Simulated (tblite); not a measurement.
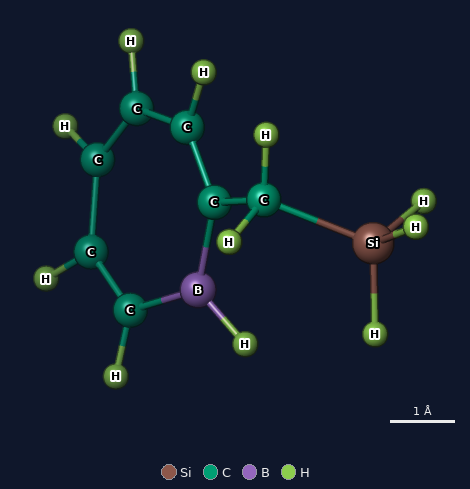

The structure as given in the input (ball-and-stick view, seen at a tilt). Bond lengths as drawn: B–C 1.56 to 1.58 Å, B–H 1.17 Å, C–C 1.33 to 1.47 Å, C–H 1.08 to 1.13 Å, C–Si 1.86 Å and H–Si 1.46 to 1.47 Å.

## C$_{7}$H$_{11}$BSi: geometry relaxation (part 1 of 2)

C$_{7}$H$_{11}$BSi, SMILES [SiH3]CC1=CC=CC=CB1, computed with GFN2-xTB geometry optimisation, gas phase (tblite 0.8.0).

It belongs to a series of runs on one base structure; here: H on C replaced by CH2SiH3.

## The program's output
```
step      E/eV     max force
  0    -638.86234    2.729
  1    -639.09347    0.950
  2    -639.13894    0.582
  3    -639.17715    0.425
  4    -639.20087    0.362
  5    -639.21095    0.259
  6    -639.21640    0.183
  7    -639.22105    0.175
  8    -639.22526    0.166
  9    -639.22850    0.114
 10    -639.23070    0.110
 11    -639.23294    0.119
 12    -639.23587    0.158
 13    -639.23930    0.143
 14    -639.24249    0.124
 15    -639.24511    0.115
 16    -639.24735    0.136
 17    -639.24962    0.141
 18    -639.25208    0.149
 19    -639.25470    0.128
 20    -639.25764    0.142
 21    -639.26076    0.193
 22    -639.26350    0.157
 23    -639.26576    0.113
 24    -639.26790    0.117
 25    -639.27040    0.136
 26    -639.27345    0.162
 27    -639.27629    0.106
 28    -639.27826    0.097
 29    -639.27984    0.101
 30    -639.28164    0.110
 31    -639.28365    0.114
 32    -639.28546    0.108
 33    -639.28670    0.076
 34    -639.28752    0.056
 35    -639.28824    0.060
 36    -639.28888    0.054
 37    -639.28943    0.060
 38    -639.28997    0.060
 39    -639.29061    0.057
 40    -639.29136    0.060
 41    -639.29218    0.062
 42    -639.29305    0.080
 43    -639.29405    0.095
 44    -639.29526    0.081
 45    -639.29666    0.089
 46    -639.29815    0.087
 47    -639.29982    0.120
 48    -639.30180    0.139
 49    -639.30403    0.121
 50    -639.30601    0.123
 51    -639.30768    0.108
 52    -639.30921    0.091
 53    -639.31087    0.087
 54    -639.31231    0.081
 55    -639.31334    0.069
 56    -639.31414    0.075
 57    -639.31521    0.103
 58    -639.31672    0.119
 59    -639.31814    0.094
 60    -639.31901    0.071
 61    -639.31960    0.068
 62    -639.32023    0.075
 63    -639.32102    0.070
 64    -639.32167    0.059
 65    -639.32205    0.033
 66    -639.32231    0.030
 67    -639.32252    0.027
 68    -639.32270    0.025
 69    -639.32283    0.026
 70    -639.32297    0.028
 71    -639.32313    0.034
 72    -639.32327    0.028
 73    -639.32338    0.029
 74    -639.32348    0.034
 75    -639.32365    0.038
 76    -639.32390    0.054
 77    -639.32418    0.049
 78    -639.32438    0.034
 79    -639.32449    0.033
 80    -639.32460    0.029
 81    -639.32475    0.032
 82    -639.32491    0.028
 83    -639.32503    0.021
 84    -639.32511    0.017
 85    -639.32517    0.021
 86    -639.32524    0.022
 87    -639.32531    0.018
 88    -639.32535    0.017
 89    -639.32540    0.018
 90    -639.32548    0.027
 91    -639.32558    0.028
 92    -639.32569    0.022
 93    -639.32578    0.024
 94    -639.32585    0.019
 95    -639.32592    0.018
 96    -639.32598    0.016
 97    -639.32605    0.016
 98    -639.32613    0.019
 99    -639.32622    0.020
100    -639.32630    0.022
101    -639.32638    0.019
102    -639.32647    0.023
103    -639.32661    0.028
104    -639.32684    0.035
105    -639.32714    0.036
106    -639.32740    0.031
107    -639.32756    0.027
108    -639.32766    0.034
109    -639.32780    0.030
110    -639.32796    0.024
111    -639.32807    0.016
112    -639.32812    0.014
113    -639.32816    0.010
114    -639.32818    0.009
```

## Trajectory as extended XYZ (Å, eV, eV/Å), 24 of the 115 frames kept, from step=0 to step=114
```
20
Properties=species:S:1:pos:R:3:forces:R:3 step=0 energy=-638.86234
Si    2.9717   -0.6392   -0.5471    0.9540  -0.3710  -0.8270
C     1.8728    0.2268    0.6769    0.2360  -0.2100   1.6060
C     0.4418    0.2004    0.3343   -1.0480  -1.0430  -0.1360
C    -0.1551    1.3896    0.1611   -1.7230   1.2220  -0.1400
C    -1.5554    1.7023   -0.1724    2.6650   0.5310   0.2510
C    -2.6250    0.9192   -0.2645   -0.9600  -1.6980   0.0020
C    -2.7554   -0.5124   -0.0374   -1.4420   1.1420  -0.0360
C    -1.8300   -1.4468    0.1606    2.6690   0.1060   0.2580
B    -0.2746   -1.1795    0.1763   -0.4890   0.0430  -0.3030
H     4.3611   -0.3818   -0.1305   -0.0670  -0.0350   0.0160
H     2.8328   -0.1196   -1.9133   -0.1090   0.0570   0.0710
H     2.7578   -2.0811   -0.5942    0.0390  -0.0450   0.0360
H     2.2328    1.2608    0.8321   -0.1350  -0.3790   0.0860
H     1.9818   -0.3349    1.6545    0.0600   0.6290  -0.7680
H     0.4912    2.2582    0.3192   -0.3750   0.1180  -0.2670
H    -1.7342    2.7531   -0.3919    0.2090  -0.0490   0.1280
H    -3.5290    1.4506   -0.5426   -0.2040  -0.3380   0.0780
H    -3.7814   -0.8954   -0.0146   -0.0420   0.4860  -0.2010
H    -2.1470   -2.4702    0.3160   -0.1330   0.0420  -0.0730
H     0.4382   -2.0893   -0.0255   -0.1060  -0.2080   0.2180
20
Properties=species:S:1:pos:R:3:forces:R:3 step=5 energy=-639.21095
Si    3.0077   -0.6520   -0.5744   -0.1020   0.0380   0.0690
C     1.8522    0.2045    0.6939    0.1790  -0.0500  -0.0080
C     0.3985    0.1855    0.3378    0.2370  -0.1020  -0.0240
C    -0.1941    1.4053    0.1761   -0.0230   0.0000  -0.0650
C    -1.5236    1.6954   -0.1824    0.0390   0.0400   0.0740
C    -2.6213    0.8869   -0.2642   -0.1240   0.0770   0.0050
C    -2.7646   -0.4954   -0.0168   -0.0520   0.1020  -0.0450
C    -1.7698   -1.4063    0.1678   -0.0350  -0.0050  -0.0540
B    -0.2686   -1.1826    0.1448    0.0100   0.0270   0.0340
H     4.3767   -0.3829   -0.1255    0.0320  -0.0080  -0.0060
H     2.8191   -0.1055   -1.9196   -0.0370   0.0440   0.0210
H     2.7674   -2.0924   -0.5929    0.0990  -0.0010  -0.0220
H     2.2135    1.2284    0.8480   -0.0940  -0.0350  -0.0160
H     1.9934   -0.3120    1.6464   -0.0290  -0.0800  -0.0230
H     0.4499    2.2767    0.2899   -0.1100   0.0430  -0.0450
H    -1.7109    2.7446   -0.3774   -0.0060   0.0640  -0.0270
H    -3.5346    1.4060   -0.5282   -0.1290  -0.0550  -0.0010
H    -3.7938   -0.8555   -0.0342    0.1010   0.0890   0.0110
H    -2.1294   -2.4218    0.3016    0.0580  -0.0740   0.0000
H     0.4272   -2.1164    0.0063   -0.0140  -0.1130   0.1230
20
Properties=species:S:1:pos:R:3:forces:R:3 step=10 energy=-639.23070
Si    3.0123   -0.6513   -0.5751    0.0040   0.0150   0.0180
C     1.8659    0.1948    0.6967   -0.0740   0.0270  -0.0410
C     0.4161    0.1778    0.3262   -0.0680   0.0190  -0.0040
C    -0.1937    1.3947    0.1660   -0.0520   0.0230  -0.0500
C    -1.5277    1.7000   -0.1760   -0.0190   0.0100  -0.0620
C    -2.6337    0.9027   -0.2610   -0.0380  -0.0540  -0.0080
C    -2.7599   -0.4819   -0.0211   -0.0370  -0.0090  -0.0210
C    -1.7661   -1.3970    0.1562    0.0100  -0.0240  -0.0100
B    -0.2616   -1.1872    0.1475   -0.0010  -0.0130   0.0200
H     4.3823   -0.3856   -0.1289    0.0520   0.0120  -0.0140
H     2.8065   -0.0922   -1.9120   -0.0240   0.0320   0.0080
H     2.7937   -2.0942   -0.5989    0.0530  -0.0150  -0.0270
H     2.1997    1.2242    0.8519    0.0620   0.0000   0.0470
H     1.9928   -0.3312    1.6456   -0.0010  -0.0260  -0.0180
H     0.4231    2.2862    0.2743    0.0700  -0.0520  -0.0030
H    -1.7047    2.7522   -0.3770    0.0150   0.0010   0.0290
H    -3.5650    1.3946   -0.5249    0.0660   0.0610   0.0450
H    -3.7882   -0.8345   -0.0348    0.0040  -0.0360   0.0170
H    -2.1137   -2.4190    0.2957   -0.0200   0.0530  -0.0350
H     0.4167   -2.1424    0.0466   -0.0010  -0.0230   0.1080
20
Properties=species:S:1:pos:R:3:forces:R:3 step=15 energy=-639.24511
Si    3.0211   -0.6436   -0.5717    0.0440   0.0030  -0.0540
C     1.8578    0.1953    0.6933    0.0430  -0.0570   0.0020
C     0.4095    0.1753    0.3122    0.0350  -0.0390   0.0140
C    -0.2030    1.3901    0.1356    0.0920  -0.0380   0.0420
C    -1.5371    1.7040   -0.1931    0.0750  -0.0200   0.0220
C    -2.6477    0.9086   -0.2632    0.0830   0.0390  -0.0210
C    -2.7636   -0.4776   -0.0344    0.0170   0.0000   0.0120
C    -1.7643   -1.3909    0.1370   -0.0390   0.0120  -0.0040
B    -0.2590   -1.1976    0.1630   -0.0340   0.0030   0.0140
H     4.4026   -0.3813   -0.1411   -0.0620   0.0390  -0.0180
H     2.7850   -0.0663   -1.8969    0.0130   0.0060   0.0020
H     2.8441   -2.0957   -0.6176   -0.0070   0.0620  -0.0050
H     2.2098    1.2169    0.8744   -0.0550  -0.0470   0.0060
H     1.9848   -0.3579    1.6273   -0.0500   0.0230   0.0110
H     0.4279    2.2699    0.2555    0.0050   0.0200  -0.0590
H    -1.7015    2.7629   -0.3674   -0.0600  -0.0290  -0.0200
H    -3.5754    1.4169   -0.5024   -0.0090  -0.0100   0.0350
H    -3.7879   -0.8385   -0.0272   -0.0370  -0.0210  -0.0290
H    -2.1152   -2.4093    0.2753   -0.0590  -0.0360  -0.0240
H     0.4069   -2.1706    0.1384    0.0050   0.0890   0.0730
20
Properties=species:S:1:pos:R:3:forces:R:3 step=20 energy=-639.25764
Si    3.0363   -0.6311   -0.5849   -0.1200   0.0460   0.0610
C     1.8599    0.1748    0.6908   -0.0250   0.0070   0.0470
C     0.4133    0.1627    0.3034    0.0040   0.0450   0.0220
C    -0.1865    1.3815    0.1162   -0.0430   0.0520  -0.0710
C    -1.5230    1.6999   -0.2005   -0.0520  -0.0120   0.0170
C    -2.6409    0.9138   -0.2655   -0.0460  -0.0630   0.0900
C    -2.7694   -0.4732   -0.0464   -0.0390  -0.0100  -0.0220
C    -1.7761   -1.3924    0.1207    0.0170  -0.0680   0.0180
B    -0.2718   -1.2035    0.1880    0.0040   0.0280   0.0530
H     4.4075   -0.3557   -0.1567    0.0730   0.0770   0.0150
H     2.7714   -0.0369   -1.8924    0.0180   0.0250  -0.0800
H     2.8831   -2.0803   -0.6387   -0.0450  -0.0470  -0.0250
H     2.2006    1.1951    0.8954   -0.0060  -0.0230  -0.0320
H     1.9627   -0.3822    1.6236    0.0410  -0.0550   0.0090
H     0.4448    2.2631    0.2155    0.0440  -0.0020  -0.0250
H    -1.7110    2.7568   -0.3655    0.1000  -0.0050  -0.0080
H    -3.5739    1.4326   -0.4675    0.0630  -0.0220  -0.0120
H    -3.7943   -0.8405   -0.0350    0.0200   0.0930  -0.0600
H    -2.1402   -2.4088    0.2454   -0.0050  -0.0290  -0.0100
H     0.4022   -2.1651    0.2509   -0.0040  -0.0370   0.0110
20
Properties=species:S:1:pos:R:3:forces:R:3 step=25 energy=-639.27040
Si    3.0310   -0.6094   -0.5911    0.0960  -0.0280  -0.0860
C     1.8519    0.1556    0.7021   -0.0070   0.0210  -0.0230
C     0.4099    0.1588    0.3091   -0.0650  -0.0510   0.0360
C    -0.1715    1.3802    0.0836    0.0120  -0.0450   0.0570
C    -1.5135    1.6941   -0.2010    0.0270   0.0310  -0.0210
C    -2.6339    0.9095   -0.2420    0.0390   0.0510  -0.0420
C    -2.7735   -0.4792   -0.0579    0.0390   0.0090   0.0320
C    -1.7882   -1.4090    0.1133   -0.0220   0.0290   0.0290
B    -0.2861   -1.2058    0.2324   -0.0310  -0.0810   0.0470
H     4.4117   -0.3034   -0.1721   -0.1330   0.0090  -0.0270
H     2.7691   -0.0064   -1.9049    0.0100  -0.0270   0.0750
H     2.8988   -2.0662   -0.6668   -0.0330   0.0760  -0.0090
H     2.1914    1.1719    0.9098    0.0470   0.0670   0.0660
H     1.9551   -0.4200    1.6234    0.0430  -0.0120  -0.0060
H     0.4726    2.2560    0.1614   -0.0040  -0.0220  -0.0590
H    -1.6921    2.7508   -0.3691    0.0060   0.0300  -0.0090
H    -3.5593    1.4394   -0.4372   -0.0370  -0.0040   0.0110
H    -3.8054   -0.8195   -0.0691   -0.0030  -0.0450  -0.0480
H    -2.1650   -2.4248    0.2127    0.0650   0.0030  -0.0130
H     0.3919   -2.1620    0.3603   -0.0500  -0.0110  -0.0100
20
Properties=species:S:1:pos:R:3:forces:R:3 step=30 energy=-639.28164
Si    3.0302   -0.5873   -0.6070   -0.0940   0.0430   0.0380
C     1.8478    0.1435    0.7088    0.0280  -0.0110   0.0340
C     0.4001    0.1415    0.3304    0.0760   0.0220   0.0430
C    -0.1613    1.3649    0.0629    0.0040  -0.0210  -0.0160
C    -1.5009    1.6971   -0.2078    0.0040  -0.0260   0.0260
C    -2.6252    0.9167   -0.2307   -0.0270  -0.0030   0.0010
C    -2.7731   -0.4752   -0.0657    0.0020   0.0040  -0.0430
C    -1.8003   -1.4163    0.1161    0.0410   0.0300   0.0140
B    -0.3052   -1.2226    0.2951    0.0460   0.0850   0.0190
H     4.3920   -0.2452   -0.1916    0.0550   0.0020   0.0300
H     2.7640    0.0244   -1.9056   -0.0430   0.0430  -0.0800
H     2.9072   -2.0380   -0.7011   -0.0280  -0.0290  -0.0030
H     2.1917    1.1564    0.9459   -0.0450  -0.0550  -0.0020
H     1.9662   -0.4611    1.6109    0.0360   0.0230  -0.0170
H     0.4989    2.2325    0.0859    0.0110  -0.0670   0.0020
H    -1.6675    2.7569   -0.3760   -0.0200  -0.0290  -0.0180
H    -3.5557    1.4459   -0.4028   -0.0100   0.0340  -0.0210
H    -3.8069   -0.8099   -0.1190    0.0290  -0.0350  -0.0100
H    -2.1691   -2.4373    0.1749   -0.0420   0.0270   0.0130
H     0.3621   -2.1764    0.4733   -0.0230  -0.0350  -0.0080
20
Properties=species:S:1:pos:R:3:forces:R:3 step=35 energy=-639.28824
Si    3.0179   -0.5637   -0.6216    0.0210   0.0070  -0.0280
C     1.8517    0.1343    0.7217    0.0030   0.0050   0.0090
C     0.4042    0.1318    0.3577   -0.0230  -0.0270  -0.0090
C    -0.1526    1.3477    0.0500   -0.0010  -0.0010   0.0050
C    -1.4923    1.6907   -0.2065   -0.0030  -0.0150  -0.0190
C    -2.6250    0.9215   -0.2249   -0.0050  -0.0110  -0.0010
C    -2.7703   -0.4720   -0.0805   -0.0190   0.0050   0.0080
C    -1.7998   -1.4110    0.1232   -0.0200   0.0020  -0.0230
B    -0.3101   -1.2238    0.3447   -0.0240  -0.0540  -0.0110
H     4.3798   -0.2092   -0.1986   -0.0170  -0.0350  -0.0220
H     2.7473    0.0541   -1.9224   -0.0380   0.0110   0.0270
H     2.8976   -2.0180   -0.7239   -0.0140   0.0420  -0.0070
H     2.1851    1.1433    0.9740    0.0270   0.0380   0.0090
H     1.9898   -0.4857    1.6076    0.0230  -0.0190   0.0370
H     0.5231    2.2009    0.0351    0.0060   0.0350   0.0130
H    -1.6553    2.7493   -0.3861    0.0230  -0.0160   0.0080
H    -3.5535    1.4591   -0.3885    0.0270  -0.0040  -0.0260
H    -3.7983   -0.8170   -0.1600   -0.0050   0.0010  -0.0190
H    -2.1783   -2.4304    0.1560    0.0140   0.0220   0.0330
H     0.3338   -2.1911    0.5401    0.0250   0.0120   0.0160
20
Properties=species:S:1:pos:R:3:forces:R:3 step=40 energy=-639.29136
Si    3.0101   -0.5493   -0.6287   -0.0100  -0.0050   0.0170
C     1.8561    0.1342    0.7335    0.0010  -0.0020   0.0000
C     0.4071    0.1238    0.3679    0.0230   0.0350   0.0170
C    -0.1476    1.3393    0.0506    0.0110  -0.0060   0.0070
C    -1.4866    1.6817   -0.2102    0.0150   0.0110   0.0120
C    -2.6246    0.9204   -0.2280    0.0310   0.0040  -0.0450
C    -2.7746   -0.4714   -0.0857    0.0300  -0.0260  -0.0250
C    -1.8023   -1.4074    0.1223    0.0190  -0.0250   0.0510
B    -0.3127   -1.2308    0.3545    0.0360   0.0480   0.0040
H     4.3754   -0.2153   -0.2083    0.0170  -0.0010  -0.0310
H     2.7218    0.0712   -1.9228   -0.0240   0.0330   0.0170
H     2.8822   -1.9998   -0.7343   -0.0200  -0.0220  -0.0240
H     2.1890    1.1463    0.9845   -0.0230  -0.0350   0.0130
H     2.0097   -0.4917    1.6154   -0.0190   0.0330  -0.0230
H     0.5277    2.1953    0.0299   -0.0220  -0.0310   0.0240
H    -1.6437    2.7405   -0.3886    0.0060   0.0170  -0.0110
H    -3.5462    1.4649   -0.4005   -0.0150  -0.0010  -0.0150
H    -3.7992   -0.8219   -0.1799   -0.0170   0.0250   0.0100
H    -2.1803   -2.4244    0.1670   -0.0210  -0.0530  -0.0040
H     0.3337   -2.1951    0.5584   -0.0190   0.0010   0.0070
20
Properties=species:S:1:pos:R:3:forces:R:3 step=45 energy=-639.29666
Si    2.9925   -0.5260   -0.6404   -0.0130  -0.0220  -0.0160
C     1.8649    0.1321    0.7532   -0.0120  -0.0080  -0.0050
C     0.4154    0.1154    0.3926   -0.0390  -0.0330  -0.0040
C    -0.1367    1.3245    0.0551   -0.0080   0.0280   0.0010
C    -1.4713    1.6716   -0.2168   -0.0030   0.0110  -0.0310
C    -2.6111    0.9146   -0.2548   -0.0020  -0.0110   0.0400
C    -2.7693   -0.4785   -0.1069    0.0090   0.0350   0.0250
C    -1.8059   -1.4163    0.1420   -0.0030   0.0270  -0.0590
B    -0.3142   -1.2340    0.3871   -0.0560  -0.0420   0.0500
H     4.3729   -0.2186   -0.2494    0.0000   0.0120  -0.0340
H     2.6618    0.1258   -1.9101    0.0100   0.0240   0.0250
H     2.8429   -1.9725   -0.7727   -0.0130  -0.0200  -0.0270
H     2.1892    1.1418    1.0164    0.0020   0.0240  -0.0090
H     2.0360   -0.4986    1.6252   -0.0350  -0.0420   0.0240
H     0.5375    2.1772    0.0249    0.0560   0.0460   0.0370
H    -1.6147    2.7319   -0.3991   -0.0360   0.0000  -0.0100
H    -3.5291    1.4690   -0.4276    0.0320  -0.0680  -0.0470
H    -3.7997   -0.8140   -0.2174    0.0770  -0.0240   0.0110
H    -2.1892   -2.4353    0.1827    0.0390   0.0660   0.0240
H     0.3231   -2.1995    0.6129   -0.0030  -0.0030   0.0060
20
Properties=species:S:1:pos:R:3:forces:R:3 step=50 energy=-639.30601
Si    2.9569   -0.4971   -0.6628   -0.0320   0.0120   0.0250
C     1.8707    0.1205    0.7870   -0.0150  -0.0390   0.0150
C     0.4172    0.0997    0.4330    0.0200   0.0570  -0.0100
C    -0.1152    1.3106    0.0644   -0.0020   0.0180   0.0390
C    -1.4415    1.6629   -0.2379   -0.0080   0.0160   0.0400
C    -2.5807    0.9064   -0.2902    0.0020   0.0130  -0.0310
C    -2.7494   -0.4811   -0.1336    0.0110  -0.0300   0.0270
C    -1.8034   -1.4211    0.1583    0.0390   0.0110   0.0760
B    -0.3253   -1.2443    0.4607    0.0900   0.0470  -0.0690
H     4.3658   -0.2210   -0.3417   -0.0920  -0.0050  -0.0100
H     2.5632    0.2339   -1.8713    0.0410  -0.0160   0.0010
H     2.7725   -1.9364   -0.8550    0.0010   0.0530  -0.0140
H     2.1857    1.1317    1.0644    0.0180  -0.0690  -0.0330
H     2.0561   -0.5252    1.6454   -0.0180  -0.0310  -0.0100
H     0.5713    2.1572    0.0393   -0.0210  -0.0230   0.0050
H    -1.5860    2.7218   -0.4252    0.0070   0.0110  -0.0360
H    -3.4946    1.4493   -0.5001   -0.0190   0.0440  -0.0400
H    -3.7741   -0.8142   -0.2717   -0.0250  -0.0390  -0.0020
H    -2.1936   -2.4335    0.2175   -0.0090  -0.0190  -0.0240
H     0.2992   -2.2094    0.7166    0.0120  -0.0100   0.0510
20
Properties=species:S:1:pos:R:3:forces:R:3 step=55 energy=-639.31334
Si    2.9101   -0.4708   -0.6789   -0.0140   0.0020  -0.0350
C     1.8737    0.1036    0.8183    0.0000   0.0150  -0.0130
C     0.4214    0.0963    0.4689   -0.0040  -0.0210   0.0080
C    -0.1022    1.3073    0.0902   -0.0140  -0.0110   0.0020
C    -1.4212    1.6592   -0.2452    0.0040  -0.0140  -0.0120
C    -2.5569    0.8983   -0.3283   -0.0050   0.0070   0.0090
C    -2.7305   -0.4877   -0.1462   -0.0030   0.0260  -0.0210
C    -1.7944   -1.4223    0.1936   -0.0100  -0.0010  -0.0390
B    -0.3177   -1.2472    0.5031   -0.0410  -0.0020   0.0480
H     4.3305   -0.2272   -0.4185    0.0200   0.0150   0.0560
H     2.4949    0.3167   -1.8407    0.0050   0.0090  -0.0470
H     2.6994   -1.8925   -0.9278   -0.0210  -0.0420  -0.0210
H     2.1958    1.1101    1.0951    0.0480  -0.0100   0.0480
H     2.0695   -0.5557    1.6634   -0.0140  -0.0180  -0.0320
H     0.5957    2.1435    0.0629   -0.0550   0.0340   0.0190
H    -1.5589    2.7145   -0.4603    0.0120  -0.0150  -0.0050
H    -3.4621    1.4395   -0.5841    0.0140  -0.0090  -0.0180
H    -3.7498   -0.8283   -0.3163    0.0180   0.0050   0.0250
H    -2.1915   -2.4333    0.2497    0.0200   0.0030   0.0200
H     0.2891   -2.2134    0.7982    0.0420   0.0290   0.0090
```

Run time: the GFN2-xTB geometry optimisation behind this (20 atoms in its input) took 0.98 s (wall time) on one thread of Intel Xeon Platinum 8488C, with a peak memory of 0.18 GiB. The host was shared with other jobs.
